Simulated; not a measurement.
**Ligand exchange: SiH2(SiH3)F + As(CH3)2(SiH3) → SiH(SiH3)2F + AsH(CH3)2**

Species: SiH2(SiH3)F, singlet; As(CH3)2(SiH3), singlet; SiH(SiH3)2F, singlet; AsH(CH3)2 (dimethylarsine), singlet. The partners trade H for SiH3: Si–H and As–SiH3 bonds give way to Si–SiH3 and As–H.

Shapes, held fixed at every level: PBE0-D4/def2-TZVP. Programs: an electronic-structure code. The zero-point and thermal change to 298 K, harmonic and unscaled (PBE0-D4/def2-TZVP), is -0.6 kJ/mol.

| level | kind | ΔH(298 K) (kJ/mol) | less CCSD(T)/def2-TZVPP | core time (sum over the molecules) |
| --- | --- | --- | --- | --- |
| HF/def2-SVP | Hartree–Fock | +24.8 | -2.6 | – |
| SPW92/def2-TZVPP | LDA | +19.1 | -8.3 | 16 s |
| PBE-D4/def2-TZVPP | GGA | +20.1 | -7.3 | 29 s |
| r2SCAN-D4/def2-TZVPP | meta-GGA | +23.5 | -3.9 | 54 s |
| PBE0-D4/def2-TZVPP | global hybrid | +22.2 | -5.2 | 38 s |
| r2SCAN0-D4/def2-TZVPP | global hybrid | +25.3 | -2.1 | 56 s |
| wB97X-V/def2-TZVPP | range-separated hybrid | +23.7 | -3.7 | 91 s |
| CCSD(T)/def2-TZVPP | coupled cluster or CI | +27.4 | 0.0 | 25 min |

The highest level, CCSD(T)/def2-TZVPP, gives ΔH(298 K) = +27.4 kJ/mol; the levels span +19.1 to +27.4. The column of differences is taken from that level and isn't an error. No measured value is set beside it here. Relativity is left out for As unless named. Correlated rows may include outer-core shells of As, which these sets cover unevenly. Core time is wall time times threads, on shared x86 and Arm servers, and rough.

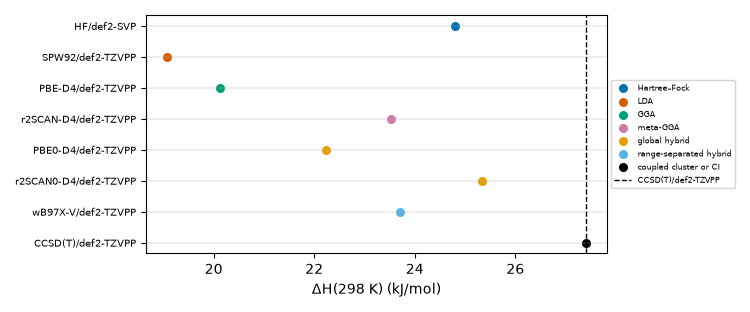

The values of the table, level by level.

Timing: 36 timed runs behind this (inputs of 8 to 13 atoms) took 0.9 s to 3.5 min of wall time each (median 4.1 s), on 2 to 4 threads of Arm Neoverse V2 (where recorded). For example: PBE-D4/def2-TZVPP single point (4 runs), 1.4 to 3.6 s each; PBE0-D4/def2-TZVP vibrational analysis (4 runs), 40 s to 3.1 min each. This isn't a like-for-like benchmark. Some hosts were shared with other jobs. The program was a development build.
